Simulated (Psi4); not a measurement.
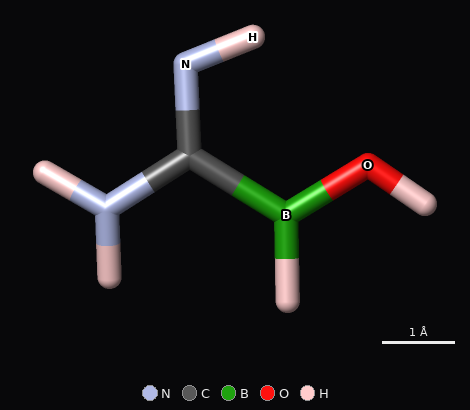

The structure as given in the input (stick view, seen on its broad side). Bond lengths as drawn: B–C 1.58 Å, B–H 1.20 Å, B–O 1.35 Å, C–N 1.28 to 1.37 Å, H–N 1.00 to 1.02 Å and H–O 0.96 Å.

Energy and gradient calculation of CH$_{5}$BN$_{2}$O

System: CH$_{5}$BN$_{2}$O, SMILES N=C(N)BO.
Method: HF/def2-SVPD, RHF (Psi4 1.11).

The geometry comes from this level: PBE0-D4/def2-TZVP.

Input (input.in)
```
memory 1600 mb

molecule geom {
  0 1
  N     -1.544700    -0.061200    -0.720000
  C     -0.479200    -0.358000    -0.074900
  N     -0.356300    -1.588800     0.510500
  B      0.735400     0.631600     0.136900
  O      0.595200     1.880900    -0.347400
  H     -1.487400     0.900700    -1.044400
  H     -1.043800    -2.285600     0.272900
  H      0.553200    -1.913500     0.781700
  H      1.751300     0.299600     0.691200
  H      1.359500     2.442900    -0.203600
  symmetry c1
}

set globals {
  basis    def2-SVPD
  scf_type df
  guess    sap
}

e_tot = gradient('scf')
```

Run as:
```bash
psi4 input.in input.out -n 1
```

What the program printed
```
Psi4 1.11 release

gradient() will perform analytic gradient computation.

   => Loading Basis Set <=

    Name: DEF2-SVPD
    Role: ORBITAL
    Keyword: BASIS

         ---------------------------------------------------------
                                   SCF
                              RHF Reference
                        1 Threads,   1525 MiB Core
         ---------------------------------------------------------

  ==> Geometry <==

    Molecular point group: c1
    Full point group: C1

    Geometry (in Angstrom), charge = 0, multiplicity = 1:

       Center              X                  Y                   Z               Mass
    ------------   -----------------  -----------------  -----------------  -----------------
         N           -1.355772048566    -0.187182706245    -0.617567521778    14.003074004430
         C           -0.290272048566    -0.483982706245     0.027532478222    12.000000000000
         N           -0.167372048566    -1.714782706245     0.612932478222    14.003074004430
         B            0.924327951434     0.505617293755     0.239332478222    11.009305360000
         O            0.784127951434     1.754917293755    -0.244967521778    15.994914619570
         H           -1.298472048566     0.774717293755    -0.941967521778     1.007825032230
         H           -0.854872048566    -2.411582706245     0.375332478222     1.007825032230
         H            0.742127951434    -2.039482706245     0.884132478222     1.007825032230
         H            1.940227951434     0.173617293755     0.793632478222     1.007825032230
         H            1.548427951434     2.316917293755    -0.101167521778     1.007825032230

  Running in c1 symmetry.

  Rotational constants: A =      0.35124  B =      0.12486  C =      0.09222 [cm^-1]
  Rotational constants: A =  10529.85792  B =   3743.09837  C =   2764.66784 [MHz]
  Nuclear repulsion =  157.884469770146183

  Charge       = 0
  Multiplicity = 1
  Electrons    = 38
  Nalpha       = 19
  Nbeta        = 19

  ==> Algorithm <==

  SCF Algorithm Type is DF.
  DIIS enabled.
  MOM disabled.
  Fractional occupation disabled.
  Guess Type is SAP.
  Energy threshold   = 1.00e-08
  Density threshold  = 1.00e-08
  Integral threshold = 1.00e-12

  ==> Primary Basis <==

  Basis Set: DEF2-SVPD
    Blend: DEF2-SVPD
    Number of shells: 61
    Number of basis functions: 143
    Number of Cartesian functions: 153
    Spherical Harmonics?: true
    Max angular momentum: 2

   => Loading Basis Set <=

    Name: (DEF2-SVPD AUX)
    Role: JKFIT
    Keyword: DF_BASIS_SCF

  ==> Integral Setup <==

  DFHelper Memory: AOs need 0.077 GiB; user supplied 1.118 GiB.
  SCF_SUBTYPE=INCORE selected. In-core MEM_DF algorithm will be used.
  Using in-core AOs.

  ==> MemDFJK: Density-Fitted J/K Matrices <==

    J tasked:                   Yes
    K tasked:                   Yes
    wK tasked:                   No
    Memory [MiB]:              1144
    Algorithm:                 Core
    Schwarz Cutoff:           1E-12
    Mask sparsity (%):       0.8313
    Fitting Condition:        1E-10

   => Auxiliary Basis Set <=

  Basis Set: (DEF2-SVPD AUX)
    Blend: DEF2-UNIVERSAL-JKFIT
    Number of shells: 155
    Number of basis functions: 471
    Number of Cartesian functions: 557
    Spherical Harmonics?: true
    Max angular momentum: 4

  Minimum eigenvalue in the overlap matrix is 1.3803130100E-04.
  Reciprocal condition number of the overlap matrix is 1.4085514701E-05.
    Using symmetric orthogonalization.

  ==> Pre-Iterations <==

  ==> SAP guess <==

   => Molecular Quadrature <=

    Radial Scheme          =       TREUTLER
    Pruning Scheme         =           NONE
    Nuclear Scheme         =       TREUTLER

    Blocking Scheme        =         OCTREE
    BS radius alpha        =              1
    Pruning alpha          =              1
    Radial Points          =             75
    Spherical Points       =            302
    Total Points           =         216299
    Total Blocks           =           1654
    Max Points             =            256
    Max Functions          =            142
    Weights Tolerance      =       1.00E-15

   -------------------------------------------------------
    Irrep   Nso     Nmo     Nalpha   Nbeta   Ndocc  Nsocc
   -------------------------------------------------------
     A        143     143      19      19      19       0
   -------------------------------------------------------
    Total     143     143      19      19      19       0
   -------------------------------------------------------

  ==> Iterations <==

                           Total Energy        Delta E     RMS |[F,P]|

   @DF-RHF iter   1:  -247.50063206793573   -2.47501e+02   1.22648e-02 DIIS/ADIIS
   @DF-RHF iter   2:  -248.52880131261799   -1.02817e+00   7.54565e-03 DIIS/ADIIS
   @DF-RHF iter   3:  -249.08060678354445   -5.51805e-01   1.13635e-03 DIIS/ADIIS
   @DF-RHF iter   4:  -249.09364414946538   -1.30374e-02   4.34382e-04 DIIS/ADIIS
   @DF-RHF iter   5:  -249.09557588917036   -1.93174e-03   9.01043e-05 DIIS
   @DF-RHF iter   6:  -249.09578649653321   -2.10607e-04   4.23998e-05 DIIS
   @DF-RHF iter   7:  -249.09582249088317   -3.59943e-05   1.48127e-05 DIIS
   @DF-RHF iter   8:  -249.09582940310148   -6.91222e-06   6.78907e-06 DIIS
   @DF-RHF iter   9:  -249.09583087738829   -1.47429e-06   1.99549e-06 DIIS
   @DF-RHF iter  10:  -249.09583101748126   -1.40093e-07   7.05061e-07 DIIS
   @DF-RHF iter  11:  -249.09583103137692   -1.38957e-08   2.78719e-07 DIIS
   @DF-RHF iter  12:  -249.09583103327023   -1.89331e-09   6.43005e-08 DIIS
   @DF-RHF iter  13:  -249.09583103338983   -1.19599e-10   1.55870e-08 DIIS
   @DF-RHF iter  14:  -249.09583103339907   -9.23706e-12   3.76073e-09 DIIS
  Energy and wave function converged.

  ==> Post-Iterations <==

    Orbital Energies [Eh]
    ---------------------

    Doubly Occupied:

       1A    -20.599868     2A    -15.569435     3A    -15.523434
       4A    -11.287413     5A     -7.650796     6A     -1.379716
       7A     -1.235269     8A     -1.118740     9A     -0.828152
      10A     -0.778744    11A     -0.725311    12A     -0.662660
      13A     -0.614615    14A     -0.602768    15A     -0.570998
      16A     -0.521339    17A     -0.514947    18A     -0.401274
      19A     -0.356175

    Virtual:

      20A      0.059199    21A      0.081061    22A      0.109205
      23A      0.138515    24A      0.149331    25A      0.153507
      26A      0.171066    27A      0.190449    28A      0.214587
      29A      0.222220    30A      0.225932    31A      0.245457
      32A      0.264669    33A      0.280133    34A      0.288890
      35A      0.306173    36A      0.309864    37A      0.319371
      38A      0.344692    39A      0.363293    40A      0.367994
      41A      0.388781    42A      0.392665    43A      0.398794
      44A      0.410314    45A      0.422788    46A      0.444042
      47A      0.451909    48A      0.468996    49A      0.477987
      50A      0.487717    51A      0.491449    52A      0.499342
      53A      0.503729    54A      0.527960    55A      0.539292
      56A      0.559805    57A      0.560469    58A      0.566636
      59A      0.580629    60A      0.593710    61A      0.633128
      62A      0.652829    63A      0.663947    64A      0.675848
      65A      0.678662    66A      0.719219    67A      0.728914
      68A      0.735376    69A      0.769070    70A      0.772889
      71A      0.805707    72A      0.810817    73A      0.825586
      74A      0.843652    75A      0.857422    76A      0.876286
      77A      0.889475    78A      0.908330    79A      0.925024
      80A      0.981589    81A      1.022000    82A      1.034132
      83A      1.105868    84A      1.172105    85A      1.253087
      86A      1.271115    87A      1.296183    88A      1.328703
      89A      1.400922    90A      1.408915    91A      1.430923
      92A      1.436328    93A      1.445250    94A      1.503658
      95A      1.563912    96A      1.605505    97A      1.638318
      98A      1.667054    99A      1.730503   100A      1.761720
     101A      1.796502   102A      1.832893   103A      1.871152
     104A      1.921842   105A      1.927516   106A      1.963762
     107A      2.013092   108A      2.039137   109A      2.066692
     110A      2.100153   111A      2.107908   112A      2.166981
     113A      2.180006   114A      2.223851   115A      2.283674
     116A      2.303413   117A      2.321449   118A      2.373099
     119A      2.395488   120A      2.411990   121A      2.514109
     122A      2.544246   123A      2.569552   124A      2.642780
     125A      2.663376   126A      2.741462   127A      2.822332
     128A      2.941392   129A      2.957461   130A      3.096924
     131A      3.185641   132A      3.212577   133A      3.294299
     134A      3.351450   135A      3.404233   136A      3.526649
     137A      3.593043   138A      3.670247   139A      3.793453
     140A      3.865680   141A      3.875034   142A      4.046982
     143A      4.313490

    Final Occupation by Irrep:
              A
    DOCC [    19 ]
    NA   [    19 ]
    NB   [    19 ]

  @DF-RHF Final Energy:  -249.09583103339907

   => Energetics <=

    Nuclear Repulsion Energy =            157.8844697701461826
    One-Electron Energy =                -652.0772925430645728
    Two-Electron Energy =                 245.0969917395192965
    Total Energy =                       -249.0958310333990653

Computation Completed

Properties will be evaluated at   0.000000,   0.000000,   0.000000 [a0]

Properties computed using the SCF density matrix

 Multipole Moments:

 ------------------------------------------------------------------------------------
     Multipole            Electronic (a.u.)      Nuclear  (a.u.)        Total (a.u.)
 ------------------------------------------------------------------------------------

 L = 1.  Multiply by 2.5417464519 to convert [e a0] to [Debye]
 Dipole X            :          0.5039878            1.0742378            1.5782255
 Dipole Y            :          1.7156289           -1.5798920            0.1357369
 Dipole Z            :         -0.2787131            0.7174046            0.4386915
 Magnitude           :                                                    1.6436759

 ------------------------------------------------------------------------------------

	total time  =          1 seconds =       0.02 minutes

         ------------------------------------------------------------
                                   SCF GRAD
         ------------------------------------------------------------

  ==> Geometry <==

    Molecular point group: c1
    Full point group: C1

    Geometry (in Angstrom), charge = 0, multiplicity = 1:

       Center              X                  Y                   Z               Mass
    ------------   -----------------  -----------------  -----------------  -----------------
         N           -1.355772048566    -0.187182706245    -0.617567521778    14.003074004430
         C           -0.290272048566    -0.483982706245     0.027532478222    12.000000000000
         N           -0.167372048566    -1.714782706245     0.612932478222    14.003074004430
         B            0.924327951434     0.505617293755     0.239332478222    11.009305360000
         O            0.784127951434     1.754917293755    -0.244967521778    15.994914619570
         H           -1.298472048566     0.774717293755    -0.941967521778     1.007825032230
         H           -0.854872048566    -2.411582706245     0.375332478222     1.007825032230
         H            0.742127951434    -2.039482706245     0.884132478222     1.007825032230
         H            1.940227951434     0.173617293755     0.793632478222     1.007825032230
         H            1.548427951434     2.316917293755    -0.101167521778     1.007825032230

  Nuclear repulsion =  157.884469770146183

  ==> Basis Set <==

  Basis Set: DEF2-SVPD
    Blend: DEF2-SVPD
    Number of shells: 61
    Number of basis functions: 143
    Number of Cartesian functions: 153
    Spherical Harmonics?: true
    Max angular momentum: 2

  ==> DFJKGrad: Density-Fitted SCF Gradients <==

    Gradient:                    1
    J tasked:                  Yes
    K tasked:                  Yes
    wK tasked:                  No
    Integrals threads:           1
    Memory [MiB]:             1144
    Schwarz Cutoff:          1E-12
    Fitting Condition:       1E-10

   => Auxiliary Basis Set <=

  Basis Set: (DEF2-SVPD AUX)
    Blend: DEF2-UNIVERSAL-JKFIT
    Number of shells: 155
    Number of basis functions: 471
    Number of Cartesian functions: 557
    Spherical Harmonics?: true
    Max angular momentum: 4

  -Total Gradient:
     Atom            X                  Y                   Z
    ------   -----------------  -----------------  -----------------
       1       -0.022062477421    -0.009044042322    -0.007945516552
       2        0.026501730563     0.004117716143     0.010622555662
       3       -0.001353923162     0.010111028559    -0.000415998698
       4       -0.003834409449    -0.013680331017     0.003259224809
       5       -0.020389206533    -0.006441152416    -0.006761183042
       6        0.002593385890     0.011334772597    -0.002309428706
       7       -0.006993206521    -0.005646799398    -0.002672207701
       8        0.008063823647    -0.000872551760     0.002207627806
       9        0.000823123204     0.000619331723     0.000062905267
      10        0.016651159783     0.009502027891     0.003952021155

	total time  =          1 seconds =       0.02 minutes

    Psi4 run time: 0:00:02.33
```

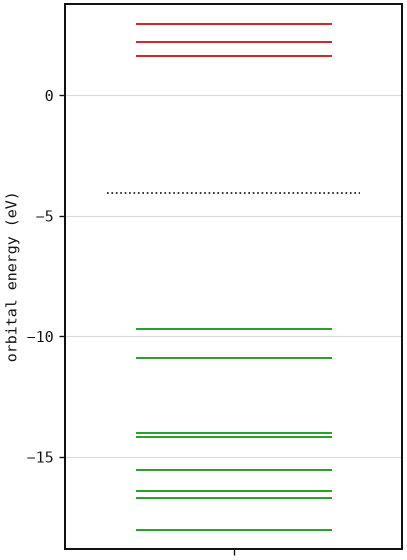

Orbital energies near the frontier; the dotted line parts filled from empty levels, and levels within 0.02 eV of each other stand side by side. Highest filled −9.69 eV, lowest empty 1.61 eV, 11.30 eV apart.

Results in brief

```tsv
quantity	value
outcome	converged
total energy	−249.095831 hartree
basis functions	143
largest force	1.483 eV/Å
HOMO	−9.69 eV
LUMO	1.61 eV
dipole moment	4.18 D
hardware	1 thread of INTEL XEON PLATINUM @ 2.30GHz (Emerald Rapids), 24 GiB of memory available, shared host
wall time	3.3 s
peak memory	0.29 GiB
```
